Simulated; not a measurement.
## Pulling apart: O, between Ni (111) faces with pyramids

When does the contact break, and what does it conduct before?

Main program and level: unnamed code; DFT PBE, plane waves, PAW; relaxation of a junction, electrodes held but for their tips, in the first sound run; inputs show where later runs differ.

**1. Starting point**

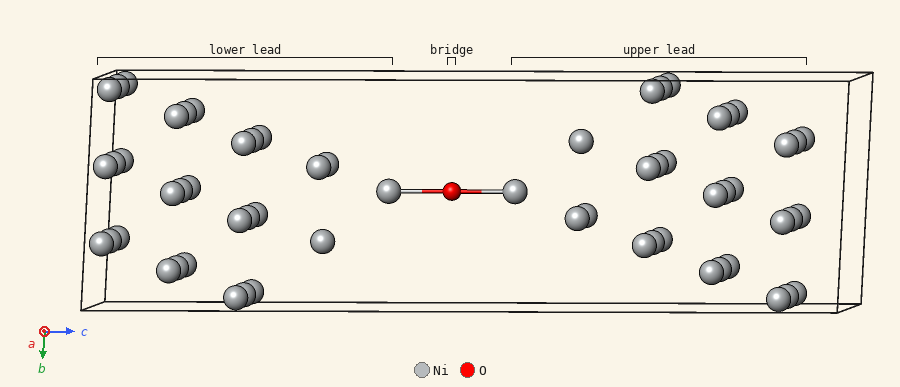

The cell as given, from the side, with the c axis across the page (nickel light grey, oxygen red).

The cell holds 63 atoms: 62 Ni and 1 O. Cell: a = 7.467 Å, b = 7.467 Å, c = 21.616 Å, α = 90.0°, β = 90.0°, γ = 60.0°. Electrodes: Ni (111) 3x3 face with a four-atom pyramid; the apex atoms were set 3.610 Å apart. Regions: lower lead, 31 atoms (31 Ni); bridge, 1 atom (1 O); upper lead, 31 atoms (31 Ni). The structure is stacked along c, and the current runs across the ab planes.

**2. Relaxation of the scattering region, displacement 0 Å**

The bridge and the electrodes' tips relax, while 54 atoms stay at the lead's spacing, so that the ends still repeat as a lead.

input.yaml

```yaml
crystal:
  lattice:
    - [7.4670476093, 0.0, 0.0]
    - [3.7335238047, 6.4666529209, 0.0]
    - [0.0, 0.0, 21.6159383153]
  atoms:
    - { symbol: Ni, position: [0.722222222, 0.722222222, 0.0], spin: 0.8 }
    - { symbol: Ni, position: [0.722222222, 0.055555556, 0.0], spin: 0.8 }
    - { symbol: Ni, position: [0.722222222, 0.388888889, 0.0], spin: 0.8 }
    - { symbol: Ni, position: [0.055555556, 0.722222222, 0.0], spin: 0.8 }
    - { symbol: Ni, position: [0.055555556, 0.055555556, 0.0], spin: 0.8 }
    - { symbol: Ni, position: [0.055555556, 0.388888889, 0.0], spin: 0.8 }
    - { symbol: Ni, position: [0.388888889, 0.722222222, 0.0], spin: 0.8 }
    - { symbol: Ni, position: [0.388888889, 0.055555556, 0.0], spin: 0.8 }
    - { symbol: Ni, position: [0.388888889, 0.388888889, 0.0], spin: 0.8 }
    - { symbol: Ni, position: [0.833333333, 0.833333333, 0.094017337], spin: 0.8 }
    - { symbol: Ni, position: [0.833333333, 0.166666667, 0.094017337], spin: 0.8 }
    - { symbol: Ni, position: [0.833333333, 0.5, 0.094017337], spin: 0.8 }
    - { symbol: Ni, position: [0.166666667, 0.833333333, 0.094017337], spin: 0.8 }
    - { symbol: Ni, position: [0.166666667, 0.166666667, 0.094017337], spin: 0.8 }
    - { symbol: Ni, position: [0.166666667, 0.5, 0.094017337], spin: 0.8 }
    - { symbol: Ni, position: [0.5, 0.833333333, 0.094017337], spin: 0.8 }
    - { symbol: Ni, position: [0.5, 0.166666667, 0.094017337], spin: 0.8 }
    - { symbol: Ni, position: [0.5, 0.5, 0.094017337], spin: 0.8 }
    - { symbol: Ni, position: [0.944444444, 0.944444444, 0.188034673], spin: 0.8 }
    - { symbol: Ni, position: [0.944444444, 0.277777778, 0.188034673], spin: 0.8 }
    - { symbol: Ni, position: [0.944444444, 0.611111111, 0.188034673], spin: 0.8 }
    - { symbol: Ni, position: [0.277777778, 0.944444444, 0.188034673], spin: 0.8 }
    - { symbol: Ni, position: [0.277777778, 0.277777778, 0.188034673], spin: 0.8 }
    - { symbol: Ni, position: [0.277777778, 0.611111111, 0.188034673], spin: 0.8 }
    - { symbol: Ni, position: [0.611111111, 0.944444444, 0.188034673], spin: 0.8 }
    - { symbol: Ni, position: [0.611111111, 0.277777778, 0.188034673], spin: 0.8 }
    - { symbol: Ni, position: [0.611111111, 0.611111111, 0.188034673], spin: 0.8 }
    - { symbol: Ni, position: [0.388888889, 0.388888889, 0.28205201], spin: 0.8 }
    - { symbol: Ni, position: [0.722222222, 0.388888889, 0.28205201], spin: 0.8 }
    - { symbol: Ni, position: [0.388888889, 0.722222222, 0.28205201], spin: 0.8 }
    - { symbol: Ni, position: [0.5, 0.5, 0.369488133], spin: 0.8 }
    - { symbol: O, position: [0.5, 0.5, 0.452991332], spin: 0.4 }
    - { symbol: Ni, position: [0.5, 0.5, 0.536494531], spin: 0.8 }
    - { symbol: Ni, position: [0.611111111, 0.611111111, 0.623930654], spin: 0.8 }
    - { symbol: Ni, position: [0.277777778, 0.611111111, 0.623930654], spin: 0.8 }
    - { symbol: Ni, position: [0.611111111, 0.277777778, 0.623930654], spin: 0.8 }
    - { symbol: Ni, position: [0.388888889, 0.388888889, 0.71794799], spin: 0.8 }
    - { symbol: Ni, position: [0.388888889, 0.722222222, 0.71794799], spin: 0.8 }
    - { symbol: Ni, position: [0.388888889, 0.055555556, 0.71794799], spin: 0.8 }
    - { symbol: Ni, position: [0.722222222, 0.388888889, 0.71794799], spin: 0.8 }
    - { symbol: Ni, position: [0.722222222, 0.722222222, 0.71794799], spin: 0.8 }
    - { symbol: Ni, position: [0.722222222, 0.055555556, 0.71794799], spin: 0.8 }
    - { symbol: Ni, position: [0.055555556, 0.388888889, 0.71794799], spin: 0.8 }
    - { symbol: Ni, position: [0.055555556, 0.722222222, 0.71794799], spin: 0.8 }
    - { symbol: Ni, position: [0.055555556, 0.055555556, 0.71794799], spin: 0.8 }
    - { symbol: Ni, position: [0.5, 0.5, 0.811965327], spin: 0.8 }
    - { symbol: Ni, position: [0.5, 0.833333333, 0.811965327], spin: 0.8 }
    - { symbol: Ni, position: [0.5, 0.166666667, 0.811965327], spin: 0.8 }
    - { symbol: Ni, position: [0.833333333, 0.5, 0.811965327], spin: 0.8 }
    - { symbol: Ni, position: [0.833333333, 0.833333333, 0.811965327], spin: 0.8 }
    - { symbol: Ni, position: [0.833333333, 0.166666667, 0.811965327], spin: 0.8 }
    - { symbol: Ni, position: [0.166666667, 0.5, 0.811965327], spin: 0.8 }
    - { symbol: Ni, position: [0.166666667, 0.833333333, 0.811965327], spin: 0.8 }
    - { symbol: Ni, position: [0.166666667, 0.166666667, 0.811965327], spin: 0.8 }
    - { symbol: Ni, position: [0.611111111, 0.611111111, 0.905982663], spin: 0.8 }
    - { symbol: Ni, position: [0.611111111, 0.944444444, 0.905982663], spin: 0.8 }
    - { symbol: Ni, position: [0.611111111, 0.277777778, 0.905982663], spin: 0.8 }
    - { symbol: Ni, position: [0.944444444, 0.611111111, 0.905982663], spin: 0.8 }
    - { symbol: Ni, position: [0.944444444, 0.944444444, 0.905982663], spin: 0.8 }
    - { symbol: Ni, position: [0.944444444, 0.277777778, 0.905982663], spin: 0.8 }
    - { symbol: Ni, position: [0.277777778, 0.611111111, 0.905982663], spin: 0.8 }
    - { symbol: Ni, position: [0.277777778, 0.944444444, 0.905982663], spin: 0.8 }
    - { symbol: Ni, position: [0.277777778, 0.277777778, 0.905982663], spin: 0.8 }
magnetization:
  spin_polarized: true
kpoints:
  mp_grid: { grid: [2, 2, 1] }
scf:
  occupations: { method: fermi_dirac, width: 0.1 }
hamiltonian:
  xc: pbe
relax:
  constraints:
    - { sites: [0, 1, 2, 3, 4, 5, 6, 7, 8, 9, 10, 11, 12, 13, 14, 15, 16, 17, 18, 19, 20, 21, 22, 23, 24, 25, 26, 36, 37, 38, 39, 40, 41, 42, 43, 44, 45, 46, 47, 48, 49, 50, 51, 52, 53, 54, 55, 56, 57, 58, 59, 60, 61, 62] }
  f_tol: 0.05
  max_steps: 45
```

The run is started by

```sh
dft run input.yaml --threads 16 --pin off --max-ram 61440MiB --backend cuda --events-out ev --progress --plain --runs-dir out
```

Numbers of over 12 decimals in the logs are rounded to 6 here.

Log:

```text
Engine: dft, aarch64-unknown-linux-gnu
Pseudopotentials: kind: paw
Pseudopotential: Ni, paw, valence charge 18, recommended cutoff 420 eV (normal), Ni.paw
Pseudopotential: O, paw, valence charge 6, recommended cutoff 420 eV (normal), O.paw
Functional definition: PBE
  parameter kappa = 0.804
  parameter beta = 0.066725
  exchange = pbe_x(kappa = kappa, mu = beta*pi^2/3)
  correlation = pbe_c(beta = beta)
[...]
Crystal: 63 atoms, lattice volume = 1043.765 Å³
Basis set: ecut = 420 eV, 20401 PW (Γ), exchange–correlation on 100×100×300 points (8 copies of the dense FFT grid, shifted against one another)
Bands: 704, of which v1, the nominal top of the filled ones, is band 561 counted from 1 (560 counted from 0)
Symmetry: 12 space group operations
Space group: P-3m1 (ITA 164), of the structure as read, at distance tolerance 1.0e-4 Å
Magnetic group: BNS 164.85 (UNI 1315), of the structure as read, at distance tolerance 1.0e-4 Å
k-points: 2 of 4
Non-local potential: Ni, projectors of the file, l = 0: 3, l = 1: 2, l = 2: 3, l = 3: 1
Non-local potential: O, projectors of the file, l = 0: 2, l = 1: 2, l = 2: 1
PAW form: soft (Blöchl's): semilocal exchange-correlation on the pseudo side does not see the compensation charge
PAW one-centre angular grid: Ni, 590 points (default); XC on 64 Gauss nodes
PAW one-centre angular grid: O, 110 points (default); XC on 64 Gauss nodes
Initial density: superposition of atomic densities (chi_scale 0.1, normalization cell, long waves of neutral atoms (reshape's long-wave potential 2.51 eV rms, cloud 1.90 Å wide))
Starting moments: Σ|m| = 50 μB on 63 of 63 sites
Initial wavefunctions: pseudopotential atomic-orbital guess
[...]
Functional: x = pbe(κ = 0.804, μ = 0.219515), c = pbe(β = 0.066725)
SCF iter   1: F=—  HF=-362559.380332 eV  |F-HF|=—  |Δ(HF+E_count)|=         —  Δρ=3.42e-2 (↑3.02e-2 ↓3.42e-2)  dr2=1.81e2  dr2_m=1.69e0  M=45.405 μB ∫|m|=48.807 μB  β_m=0.30  ethr=3.10e-3  ⟨swp⟩=6.2  Hψ=11172  notcnv=0  defer=118
Mixer restart at iter 1: flushing history
preconditioner: auto → none  [metal: Δε(μ)=0.016 eV  Ē_g=7.741 eV  σ=0.100 eV  W_gap=0.04  n_scr=372 (ndim 8)  ℏωp=28.8 eV  f_vac=0.286  D(μ)=115.55/eV (n_scr^D=1578)  sad-step TF]
SCF iter   2: F=—  HF=-362571.294537 eV  |F-HF|=—  |Δ(HF+E_count)|=    1.19e1  Δρ=2.35e-2 (↑2.35e-2 ↓2.26e-2)  dr2=1.96e2  dr2_m=1.21e0  M=43.931 μB ∫|m|=47.927 μB  β_m=0.14  ethr=3.10e-3  ⟨swp⟩=3.0  Hψ=4760  notcnv=0  defer=353
[...]
SCF iter  27: F=-362614.062419 eV  HF=-362614.062465 eV  |F-HF|=4.57e-5  |Δ(HF+E_count)|=   1.30e-5  Δρ=4.94e-5 (↑1.44e-5 ↓4.94e-5)  dr2=4.99e-5  dr2_m=4.09e-6  M=41.304 μB ∫|m|=47.535 μB  ethr=3.44e-9  ⟨swp⟩=2.0  Hψ=6793  notcnv=0
SCF 1 converged in 27 iterations: F = -362614.062419 eV  dr2 = 4.99e-5
  greatest PAW one-centre occupation: 1.001 electrons in one spin orbital (limit 2), on the Ni atom at site 29 (counted from 0), in its partial waves of l = 1
relax step   1: F+E_penalty+E_count = -362614.06241937 eV  Δ(F+E_penalty+E_count) = +0.000e0 eV  max|allowed force component| = 1.202e0 eV/Å  Δτ_max = 0.0000 Å  (27 SCF iters, dr2 threshold 6.25e-5 eV, accepted)
[...]
Starting moments: Σ|m| = 50 μB on 63 of 63 sites; this step starts from the density that it was given
[...]
iter 1 solved again at ethr=1.24e-5 eV; its pass at ethr=3.10e-3 eV (dr2=1.39e-1 eV) is discarded
SCF iter   1: F=—  HF=-362614.278600 eV  |F-HF|=—  |Δ(HF+E_count)|=         —  Δρ=3.32e-3 (↑2.35e-3 ↓3.32e-3)  dr2=1.24e-1  dr2_m=3.54e-2  M=41.290 μB ∫|m|=47.515 μB  β_m=0.65  ethr=1.24e-5  ⟨swp⟩=2.0  Hψ=8838  notcnv=0  defer=351
preconditioner: auto → none  [metal: Δε(μ)=0.010 eV  Ē_g=7.916 eV  σ=0.100 eV  W_gap=0.02  n_scr=108 (ndim 8)  ℏωp=28.8 eV  f_vac=0.302  D(μ)=105.59/eV (n_scr^D=1384)]
SCF iter   2: F=—  HF=-362614.457865 eV  |F-HF|=—  |Δ(HF+E_count)|=   1.79e-1  Δρ=5.14e-3 (↑2.51e-3 ↓5.14e-3)  dr2=5.01e0  dr2_m=8.12e-2  M=41.705 μB ∫|m|=47.925 μB  β_m=0.16  ethr=1.11e-5  ⟨swp⟩=2.8  Hψ=5388  notcnv=0  defer=357  recentre
[...]
SCF 2 converged in 15 iterations: F = -362614.298661 eV  dr2 = 3.59e-5
[...]
relax step   2: F+E_penalty+E_count = -362614.29866081 eV  Δ(F+E_penalty+E_count) = -2.362e-1 eV  max|allowed force component| = 8.189e-1 eV/Å  Δτ_max = 0.0449 Å  (15 SCF iters, dr2 threshold 9.03e-5 eV, accepted)
[...]
SCF 3 converged in 19 iterations: F = -362614.412456 eV  dr2 = 1.20e-5
[...]
relax step   3: F+E_penalty+E_count = -362614.41245615 eV  Δ(F+E_penalty+E_count) = -1.138e-1 eV  max|allowed force component| = 1.591e-1 eV/Å  Δτ_max = 0.0623 Å  (19 SCF iters, dr2 threshold 4.19e-5 eV, accepted)
[...]
SCF 4 converged in 22 iterations: F = -362614.417481 eV  dr2 = 8.75e-8
[...]
relax step   4: F+E_penalty+E_count = -362614.41748145 eV  Δ(F+E_penalty+E_count) = -5.025e-3 eV  max|allowed force component| = 3.015e-2 eV/Å  Δτ_max = 0.0120 Å  (22 SCF iters, accepted)
SCF converged after 22 iterations
[...]
- { symbol: Ni, position: [0.055556, 0.388889, 2.142857306940997e-10] }
    - { symbol: Ni, position: [0.388889, 0.722222222, 2.142857306940997e-10] }
    - { symbol: Ni, position: [0.388889, 0.055556, 2.142857306940997e-10] }
    - { symbol: Ni, position: [0.388889, 0.388889, 2.142857306940997e-10] }
    - { symbol: Ni, position: [0.833333, 0.833333, 0.094017] }
    - { symbol: Ni, position: [0.833333, 0.166667, 0.094017] }
    - { symbol: Ni, position: [0.833333, 0.500000, 0.094017] }
    - { symbol: Ni, position: [0.166666667, 0.833333, 0.094017] }
    - { symbol: Ni, position: [0.166667, 0.166667, 0.094017] }
    - { symbol: Ni, position: [0.166667, 0.500000, 0.094017] }
    - { symbol: Ni, position: [0.5, 0.833333, 0.094017] }
    - { symbol: Ni, position: [0.500000, 0.166667, 0.094017] }
    - { symbol: Ni, position: [0.500000, 0.500000, 0.094017] }
    - { symbol: Ni, position: [0.944444, 0.944444, 0.188035] }
    - { symbol: Ni, position: [0.944444, 0.277778, 0.188035] }
    - { symbol: Ni, position: [0.944444, 0.611111, 0.188035] }
    - { symbol: Ni, position: [0.277778, 0.944444, 0.188035] }
    - { symbol: Ni, position: [0.277777778, 0.277778, 0.188035] }
    - { symbol: Ni, position: [0.277777778, 0.611111111, 0.188035] }
    - { symbol: Ni, position: [0.611111, 0.944444, 0.188035] }
    - { symbol: Ni, position: [0.611111, 0.277777778, 0.188035] }
    - { symbol: Ni, position: [0.611111, 0.611111111, 0.188035] }
    - { symbol: Ni, position: [0.394510, 0.394510, 0.279197] }
    - { symbol: Ni, position: [0.710980, 0.394510, 0.279197] }
    - { symbol: Ni, position: [0.394510, 0.710980, 0.279197] }
    - { symbol: Ni, position: [0.500000, 0.500000, 0.371974] }
    - { symbol: O, position: [0.500000, 0.500000, 0.452991] }
    - { symbol: Ni, position: [0.500000, 0.500000, 0.534009] }
    - { symbol: Ni, position: [0.605490, 0.605490, 0.626786] }
    - { symbol: Ni, position: [0.289020, 0.605490, 0.626786] }
    - { symbol: Ni, position: [0.605490, 0.289020, 0.626786] }
    - { symbol: Ni, position: [0.388889, 0.388889, 0.717948] }
    - { symbol: Ni, position: [0.388889, 0.722222222, 0.717948] }
    - { symbol: Ni, position: [0.388889, 0.055556, 0.717948] }
    - { symbol: Ni, position: [0.722222, 0.388889, 0.717948] }
    - { symbol: Ni, position: [0.722222, 0.722222222, 0.717948] }
    - { symbol: Ni, position: [0.722222, 0.055556, 0.717948] }
    - { symbol: Ni, position: [0.055556, 0.388889, 0.717948] }
    - { symbol: Ni, position: [0.055556, 0.722222222, 0.717948] }
    - { symbol: Ni, position: [0.055556, 0.055556, 0.717948] }
    - { symbol: Ni, position: [0.500000, 0.500000, 0.811965] }
[...]
- { symbol: Ni, position: [0.166667, 0.500000, 0.811965] }
    - { symbol: Ni, position: [0.166666667, 0.833333, 0.811965] }
    - { symbol: Ni, position: [0.166667, 0.166667, 0.811965] }
    - { symbol: Ni, position: [0.611111, 0.611111111, 0.905983] }
    - { symbol: Ni, position: [0.611111, 0.944444, 0.905983] }
    - { symbol: Ni, position: [0.611111, 0.277777778, 0.905983] }
    - { symbol: Ni, position: [0.944444, 0.611111, 0.905983] }
    - { symbol: Ni, position: [0.944444, 0.944444, 0.905983] }
    - { symbol: Ni, position: [0.944444, 0.277778, 0.905983] }
    - { symbol: Ni, position: [0.277777778, 0.611111111, 0.905983] }
    - { symbol: Ni, position: [0.277778, 0.944444, 0.905983] }
    - { symbol: Ni, position: [0.277777778, 0.277778, 0.905983] }
```

The job ended after 23 s (1 × NVIDIA GB200 with 16 threads of Arm Neoverse V2, shared host; peak memory 2 GiB).

Relaxation path:

```tsv
step	energy less that of the first step (eV)	largest force component (eV/Å)
1	0.0000	1.2021
2	-0.2362	0.8189
3	-0.3500	0.1591
4	-0.3551	0.0301
```

The run keeps the 12 symmetry operations that it works with, so distortions that break them were not tested.

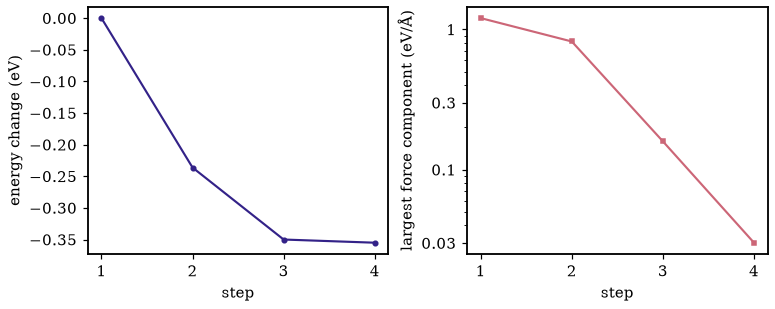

Energy and largest force along the relaxation.

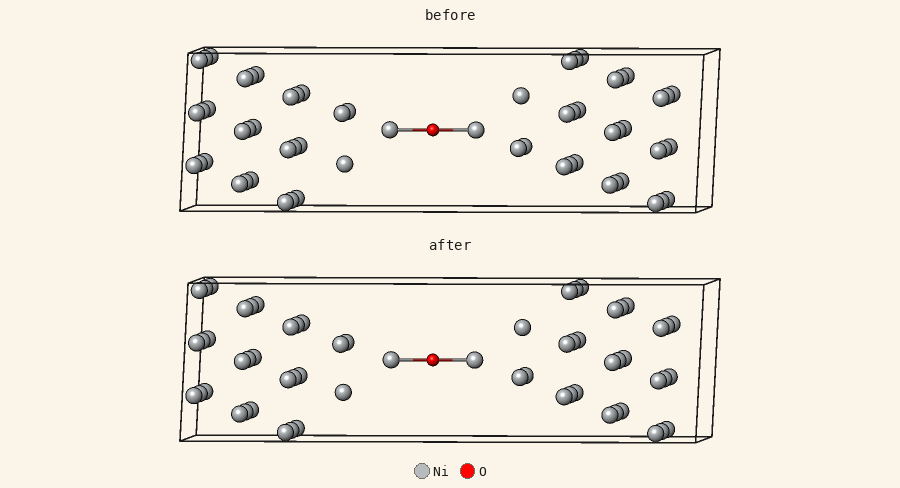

Before and after, at one scale.

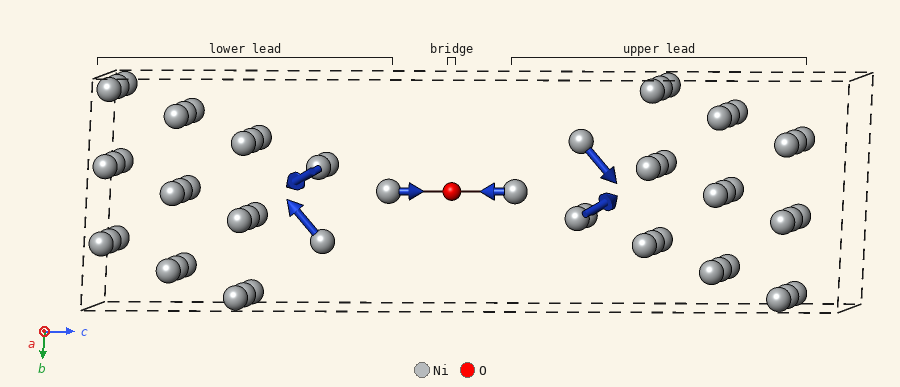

Displacements in the relaxation, exaggerated; the longest in the cell stands for 0.10 Å.

The atoms that moved most (Å):

```tsv
atom	dx	dy	dz	length
Ni28	0.063	0.036	-0.062	0.095
Ni30	0.000	-0.073	-0.062	0.095
Ni29	-0.063	0.036	-0.062	0.095
Ni36	0.000	0.073	0.062	0.095
Ni35	0.063	-0.036	0.062	0.095
Ni34	-0.063	-0.036	0.062	0.095
Ni33	0.000	0.000	-0.054	0.054
Ni31	0.000	0.000	0.054	0.054
```

Numbers from this step:

```
energy at zero smearing : -362612.6921 eV
total moment            : 41.18 μB
absolute moment         : 47.43 μB
```

Site moment by element, in μB:

```tsv
element	atoms	mean	spread (r.m.s.)	least	largest
Ni	62	0.697	0.075	0.627	0.901
O	1	0.257	0.000	0.257	0.257
```

The atoms farthest from the mean of their element:

```tsv
atom	x, y, z (Å)	site moment (μB)
Ni36	5.60, 1.87, 13.55	0.901
Ni34	6.78, 3.92, 13.55	0.901
Ni35	4.42, 3.92, 13.55	0.901
Ni28	4.42, 2.55, 6.04	0.901
Ni30	5.60, 4.60, 6.04	0.901
Ni29	6.78, 2.55, 6.04	0.901
Ni33	5.60, 3.23, 11.54	0.798
Ni31	5.60, 3.23, 8.04	0.798
```

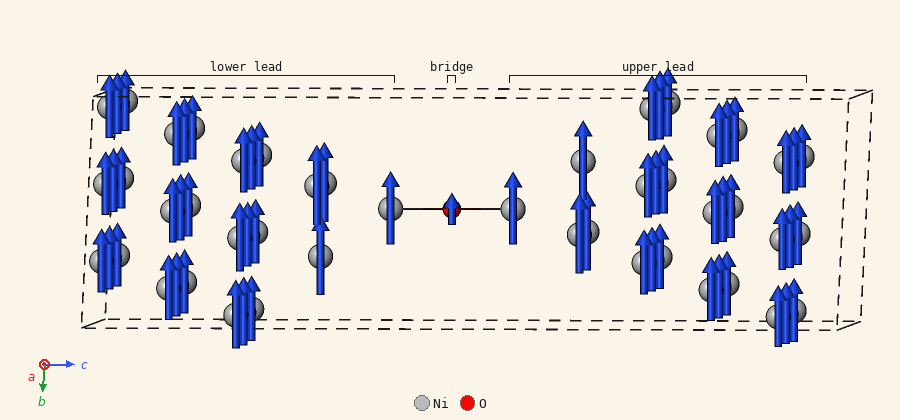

Site moment as arrows, the longest 0.901 μB. Up and down stand for the sign. Arrows give size and sign along the axis of quantisation, drawn up and down the page. Each arrow also spans its atom, so small moments look longer than they are.

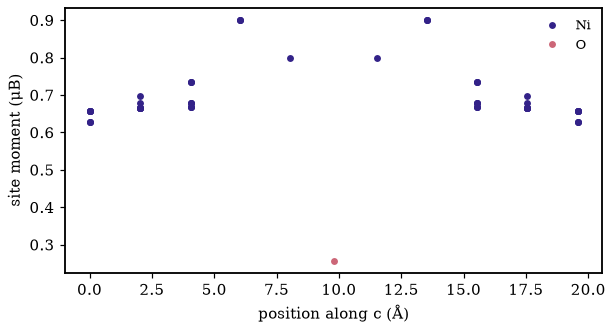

Site moment along the cell.

The largest force component on a free atom ends at 0.030 eV/Å, under the limit of 0.05. The apex atoms end 3.50 Å apart, and their nearest bridge atoms lie at 1.75 Å (Ni–O) and 1.75 Å (Ni–O).

(Continued in part 2 of 7.)

[Logs are printed without paths, hosts, clocks, repeated set-up lines and the standing remarks that a program may print on its own settings, such as how far it seeks lower states.]

[Hosts, paths, dates, database ids (printed as entryN), source tags and the programs' standing remarks are cut or masked in the printed files.]
